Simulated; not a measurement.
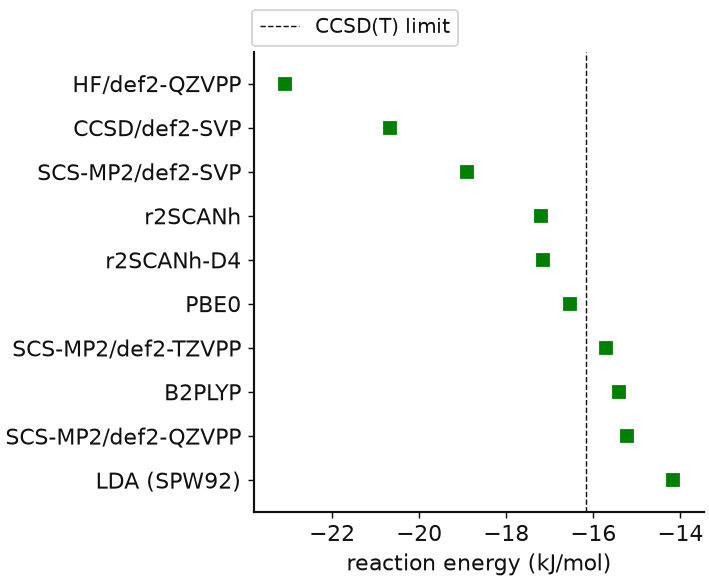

Electronic reaction energy of GeSiH₆O₂ (O[SiH](O)[GeH3]) + CH₅FOSi (CO[SiH2]F) → GeSiH₆O (O[SiH2][GeH3]) + CH₅FO₂Si (CO[SiH](O)F) (SMILES in brackets) at several levels (functionals in def2-TZVPP unless a basis is named), isolated molecules at PBE0-D4 triple-zeta geometries, minima by their frequencies, no zero-point or thermal terms. The line is frozen-core CCSD(T) at the basis limit (MP2 extrapolated from triple and quadruple zeta, plus CCSD(T) less MP2 in a smaller set). B2PLYP holds a correlation term that converges slowly with the basis, so part of the distance to the limit is basis error. No dispersion term is added to r2SCANh, PBE0 and B2PLYP. The distance of CCSD/def2-SVP, SCS-MP2/def2-SVP, SCS-MP2/def2-TZVPP and SCS-MP2/def2-QZVPP to the limit includes basis error.

Question: What do zero-point energy and temperature add?

Answer: Zero-point change −0.8 kJ/mol; at 298.15 K and 1 bar the CCSD(T) limit plus thermal terms gives an enthalpy of reaction of −17.0 and a free energy of −16.2 kJ/mol (harmonic PBE0-D4 modes, ideal gas).

Question: What range do the values span, the line included?

Answer: From −23.1 kJ/mol (HF/def2-QZVPP) to −14.2 kJ/mol (LDA (SPW92)).

Note: no scalar relativity up to krypton; outer-core shells are correlated without core-valence functions, which makes the correlated values less sure; one conformer of each flexible molecule.
